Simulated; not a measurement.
AcS: several calculations on one system

Part 1: Relaxation

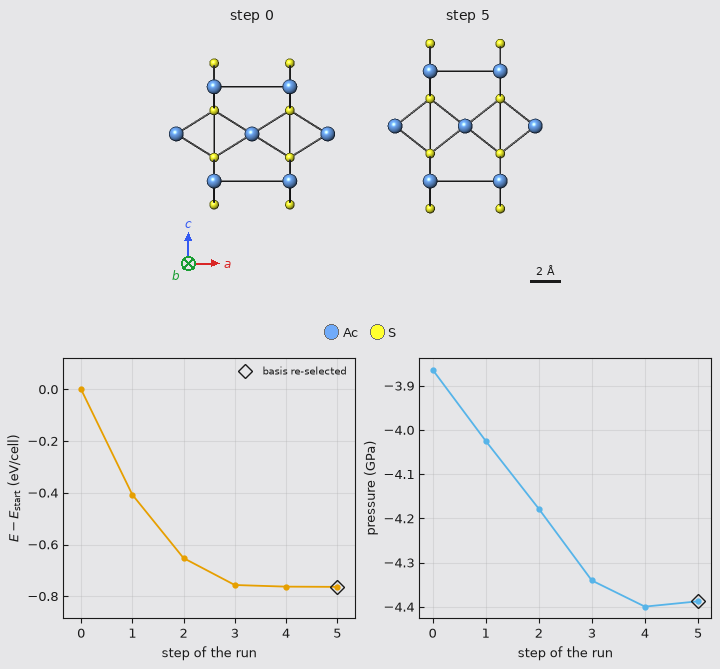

First and last geometry of a relaxation of a crystal of AcS (built on the PtS type) (coarse preliminary run), with the history of the run. Style: ball-and-stick. Shown: the cell of the calculation, along the b axis.

All numbers below come from DFT PBEsol, scalar-relativistic, plane waves, PAW. (plane-wave cutoff 600 eV; k-point mesh 4 × 4 × 4; occupations gaussian; smearing width 0.05 eV; no spin polarisation; cell relaxed at fixed volume; force threshold 0.04 eV/Å; at most 40 steps)

Question: Read the history and describe the run.

Answer: It converged. No atom moves by more than 0.005 Å relative to the cell. The drawn cell changes at constant volume: a = b 5.147 → 4.765 Å (−7.4 %), c 6.408 → 7.477 Å (+16.7 %). Among the angles between lasting bonds that change: S–Ac–S 63.8° → 76.2°, S–Ac–S 116.2° → 103.8°, Ac–S–Ac 116.2° → 103.8°. The space group stays P4_2/mmc (No. 131). The energy falls by 0.764 eV per cell of the calculation in 4 accepted moves (5 points after the start). All forces vanish by symmetry, so only the cell relaxes. Pressure: −3.86 GPa at the start and −4.39 GPa at the end. At 1 point the geometry stayed and the basis and grid were re-selected for the new cell (energy shift of 0.9 meV per cell of the calculation at most each time).

Part 2: Relaxation

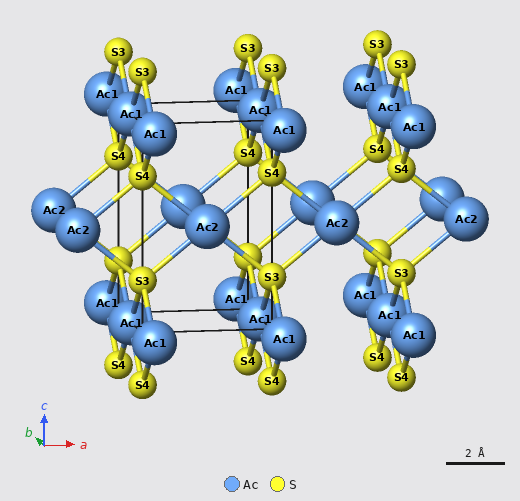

Starting structure of solid AcS (built on the PtS type). A ball-and-stick model of the cell of the calculation, repeated 2 × 1 × 1 with one cell outlined, seen slightly off an axis.

Method: DFT PBEsol, scalar-relativistic, plane waves, PAW.

Input file:
```yaml
crystal:
  lattice:
    - [4.5459378525, 0.0, 0.0]
    - [0.0, 4.5459378525, 0.0]
    - [0.0, 0.0, 7.2905939126]
  atoms:
    - { symbol: Ac, position: [0.0, 0.5, 0.0] }
    - { symbol: Ac, position: [0.5, 0.0, 0.5] }
    - { symbol: S, position: [0.0, 0.0, 0.25] }
    - { symbol: S, position: [0.0, 0.0, 0.75] }
basis:
  ecutwfc: 600
  ecutrho_ratio: 5
kpoints:
  mp_grid: { grid: [8, 8, 4] }
hamiltonian:
  xc: pbesol
scf:
  occupations: { method: gaussian, width: 0.05 }
output:
  forces: true
  stress: true
  eigenvalues: true
relax:
  f_tol: 0.01
  max_steps: 40
  cell: { stress_tol: 0.1, fix: [volume] }
```

Run as
```bash
dft run input.yaml --threads 4 --pin off --max-ram 4096MiB --backend cpu --events-out ev --progress --plain --runs-dir out
```

**Predict the outcome.**

The atoms keep their places relative to the cell (all moves are under 0.005 Å). The drawn cell changes at constant volume: a = b 4.546 → 4.507 Å (−0.9 %), c 7.291 → 7.417 Å (+1.7 %). Among the contacts that change: Ac1–S3 2.913 → 2.918 Å. The space group stays P4_2/mmc (No. 131). The energy falls by 2.2 meV per atom in 1 accepted move (2 points after the start). All forces vanish by symmetry, so only the cell relaxes. The pressure goes from −0.35 to −0.50 GPa. At 1 point the geometry stayed and the basis and grid were re-selected for the new cell (energy shift of less than 0.05 meV per atom at most each time). The run took of the order of 80 core-seconds on a shared host.

The structure at the end:

```xyz
4
Lattice="4.5070 0.0000 0.0000 0.0000 4.5070 0.0000 0.0000 0.0000 7.4170" Properties=species:S:1:pos:R:3 pbc="T T T"
Ac    0.0000    2.2535    7.4170
Ac    2.2535    0.0000    3.7085
S     0.0000    0.0000    1.8542
S     0.0000    0.0000    5.5627
```

The end point in the same view:

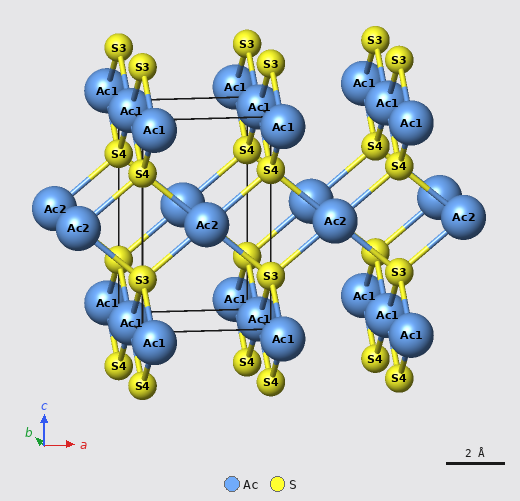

Part 3: A change

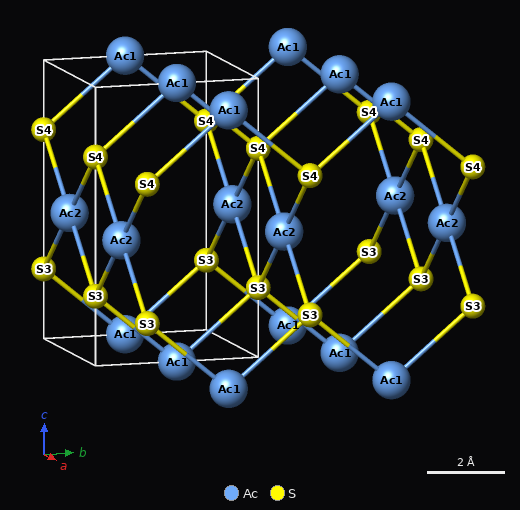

This is a crystal of AcS (built on the PtS type). A ball-and-stick model of the cell of the calculation, repeated 2 × 2 × 1 with one cell outlined, seen slightly off an axis.

Theory: DFT PBEsol, scalar-relativistic, plane waves, PAW. (plane-wave cutoff 600 eV; k-point mesh 8 × 8 × 4; occupations gaussian; smearing width 0.05 eV; no spin polarisation)

Now this is done to it. The volume is changed by +2.0 %. The cell's shape and the atoms are relaxed at that volume.

Input file:
```yaml
crystal:
  lattice:
    - [4.5127976585, 0.0, 0.0]
    - [0.0, 4.5127976585, 0.0]
    - [0.0, 0.0, 7.4650496946]
  atoms:
    - { symbol: Ac, position: [0.0, 0.5, 0.0] }
    - { symbol: Ac, position: [0.5, 0.0, 0.5] }
    - { symbol: S, position: [0.0, 0.0, 0.25] }
    - { symbol: S, position: [0.0, 0.0, 0.75] }
basis:
  ecutwfc: 600
  ecutrho_ratio: 5
kpoints:
  mp_grid: { grid: [8, 8, 4] }
hamiltonian:
  xc: pbesol
scf:
  occupations: { method: gaussian, width: 0.05 }
output:
  forces: true
  stress: true
  eigenvalues: true
relax:
  f_tol: 0.01
  max_steps: 40
  cell: { stress_tol: 0.1, fix: [volume] }
```

Run as
```bash
dft run input.yaml --threads 4 --pin off --max-ram 4096MiB --backend cpu --events-out ev --progress --plain --runs-dir out
```

> What is the effect?

It costs 2.2 meV per atom. Pressure: 0.0 GPa before, −0.9 GPa after. The volume changes by +2.0 %, with a = b 4.483 → 4.519 Å (+0.8 %), c 7.416 → 7.443 Å (+0.4 %). No atom moves by more than 0.005 Å relative to the cell. Some distances before and after: Ac–S 2.909 → 2.927 Å. The space group stays P4_2/mmc (No. 131).
